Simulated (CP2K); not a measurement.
# GFN1-xTB run of BCNF2 (SMILES N#CB(F)F)

What is the vertical ionisation energy of BCNF2 at GFN1-xTB? 

Program for the calculation: CP2K 2026.2.

5 further runs of the same task are left out: 2 that didn't finish, 3 set aside as unsound or not needed. Runs told in other sessions of the task aren't counted.

### Step 1. The structure to begin with

BCNF2 has 5 atoms, charge 0, and is taken as a singlet. SMILES: `N#CB(F)F`. The coordinates come from a PBE0-D4/def2-TZVP relaxation.

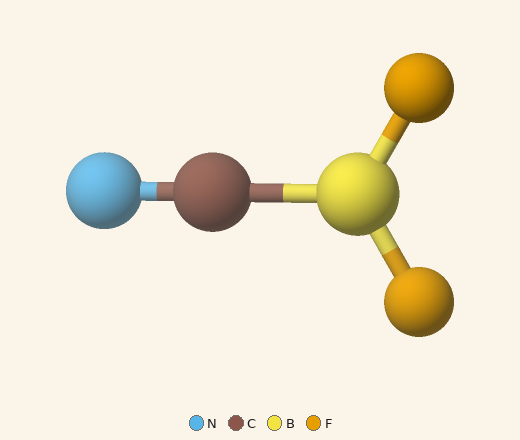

Viewed from a chosen angle; nitrogen blue, carbon brown, boron yellow, fluorine amber.

### Step 2. The energy at GFN1-xTB

File qs.inp:

```
&GLOBAL
   PROJECT qs
   RUN_TYPE ENERGY
   PRINT_LEVEL MEDIUM
&END GLOBAL

&FORCE_EVAL
   METHOD QUICKSTEP
   &DFT
      &QS
         METHOD XTB
         EPS_DEFAULT 1.0E-10
         &XTB
            GFN_TYPE 1
            CHECK_ATOMIC_CHARGES F
         &END XTB
      &END QS
      &POISSON
         PERIODIC NONE
         POISSON_SOLVER ANALYTIC
      &END POISSON
      &SCF
         SCF_GUESS ATOMIC
         EPS_SCF 1.0E-07
         MAX_SCF 80
         ADDED_MOS 4
         &DIAGONALIZATION
            ALGORITHM STANDARD
         &END DIAGONALIZATION
         &MIXING
            METHOD DIRECT_P_MIXING
            ALPHA 0.4
         &END MIXING
         &SMEAR ON
            METHOD FERMI_DIRAC
            ELECTRONIC_TEMPERATURE [K] 300
         &END SMEAR
      &END SCF
      &PRINT
         &MOMENTS
            PERIODIC F
            REFERENCE COM
            MAX_MOMENT 1
         &END MOMENTS
         &MO ON
            ENERGIES T
            OCCUPATION_NUMBERS T
            NDIGITS 6
            &EACH
               QS_SCF 0
            &END EACH
            ADD_LAST NUMERIC
         &END MO
         &HIRSHFELD OFF
         &END HIRSHFELD
      &END PRINT
   &END DFT
   &SUBSYS
      &CELL
         ABC 10.2 11.1 9.7
         PERIODIC NONE
      &END CELL
      &COORD
         SCALED T
         N    0.39380882   0.63818018   0.58984021
         C    0.43260294   0.54945045   0.54430412
         B    0.48470098   0.43033333   0.48315979
         F    0.60619118   0.39831532   0.50456186
         F    0.40718137   0.36181982   0.41015979
      &END COORD
   &END SUBSYS
&END FORCE_EVAL
```

On the command line:

```console
OMP_NUM_THREADS=1 cp2k.psmp -i qs.inp -o qs.out
```

Standard output:

```text
CP2K| version string:                                       CP2K version 2026.2
[...]
 GLOBAL| Method name                                                        CP2K
[...]
 GLOBAL| Run type                                                         ENERGY
[...]
                             - Atoms:                                          5
[...]
                             - Spherical basis functions:                     20
[...]
 Number of electrons:                                                         26
[...]
     1 P_Mix/Diag. 0.40E+00    0.0     0.99064268       -16.7850749028 -1.68E+01
[...]
    13 DIIS/Diag.  0.16E-08    0.0     9.5133E-10       -17.0368227736 -1.17E-13
  *** SCF run converged in    13 steps ***
[...]
  Fermi energy:                                                -0.35600694700648
[...]
 TB_DIPOLE| Moment [Debye]          0.09610683      -0.23964602      -0.10748582
 TB_DIPOLE| Derivative [a.u.]       0.00000000       0.00000000       0.00000000
[...]
 ENERGY| Total FORCE_EVAL ( QS ) energy [hartree]            -17.036822773636530
[...]
```

Wall time 0.34 s (1 thread of Arm Neoverse V1, shared host).

### Step 3. The doublet cation

File gas.inp:

```
&GLOBAL
  PROJECT_NAME gas
  RUN_TYPE ENERGY
  PRINT_LEVEL MEDIUM
&END

&FORCE_EVAL
  METHOD QS
  &DFT
    CHARGE 1
    MULTIPLICITY 2
    LSD T
    &QS
      METHOD XTB
      EPS_DEFAULT 1.0E-10
      &XTB
        GFN_TYPE 1
        CHECK_ATOMIC_CHARGES F
      &END
    &END
    &POISSON
      PERIODIC NONE
      POISSON_SOLVER ANALYTIC
    &END
    &SCF
      SCF_GUESS ATOMIC
      EPS_SCF 1.0E-07
      MAX_SCF 40
      &OT ON
        MINIMIZER CG
        PRECONDITIONER FULL_SINGLE_INVERSE
      &END
      &OUTER_SCF
        EPS_SCF 1.0E-07
        MAX_SCF 10
      &END
    &END
    &PRINT
      &MOMENTS
        PERIODIC F
        REFERENCE COM
        MAX_MOMENT 1
      &END
      &MO_CUBES
        NLUMO 3
        NHOMO -1
        WRITE_CUBE F
      &END
      &HIRSHFELD OFF
      &END
    &END
  &END
  &SUBSYS
    &CELL
      ABC [angstrom] 10.2 11.1 9.7
      PERIODIC NONE
    &END
    &COORD
      SCALED T
      N    0.39380882   0.63818018   0.58984021
      C    0.43260294   0.54945045   0.54430412
      B    0.48470098   0.43033333   0.48315979
      F    0.60619118   0.39831532   0.50456186
      F    0.40718137   0.36181982   0.41015979
    &END
  &END
&END
```

On the command line:

```console
OMP_NUM_THREADS=1 cp2k.psmp -i gas.inp > gas.out 2>&1
```

Standard output:

```text
CP2K| version string:                                       CP2K version 2026.2
[...]
 GLOBAL| Method name                                                        CP2K
[...]
 GLOBAL| Run type                                                         ENERGY
[...]
                             - Atoms:                                          5
[...]
                             - Spherical basis functions:                     20
[...]
 Number of electrons:                                                         13
[...]
     1 OT CG       0.80E-01    0.0     0.14139842       -15.9830432832 -1.60E+01
[...]
    19 OT CG       0.20E+00    0.0     0.00000006       -16.3814956157 -8.60E-13
  *** SCF run converged in    19 steps ***
[...]
 TB_DIPOLE| Moment [Debye]         -0.96779285       2.40780768       1.07997280
 TB_DIPOLE| Derivative [a.u.]       0.00000000       0.00000000       0.00000000
[...]
 ENERGY| Total FORCE_EVAL ( QS ) energy [hartree]            -16.381495615725147
[...]
```

Wall time 0.7 s (1 thread of Arm Neoverse V1, shared host).

### Step 4. Summary of results

At GFN1-xTB:

| quantity | value |
| --- | --- |
| singlet BCNF2: total energy | -17.03682 Eh |
| singlet BCNF2: dipole moment (from atomic charges alone) | 0.28 D |
| singlet BCNF2: HOMO energy | -13.75 eV |
| singlet BCNF2: LUMO energy | -8.79 eV |
| singlet BCNF2: HOMO–LUMO gap | 4.96 eV |
| singlet BCNF2: dispersion energy | -2.67 kJ/mol |
| doublet cation: total energy | -16.38150 Eh |
| doublet cation: HOMO energy (highest over α and β) | -21.87 eV |
| doublet cation: dispersion energy | -2.67 kJ/mol |
| vertical ionisation energy (to the doublet cation) | 17.832 eV |

The vertical ionisation energy comes to 17.83 eV (411 kcal/mol). xTB total energies overstate such differences by several eV unless an empirical shift is taken off; none is applied here. The dipole (singlet BCNF2) comes from point charges on the atoms alone, without atomic dipoles, so it is partial.
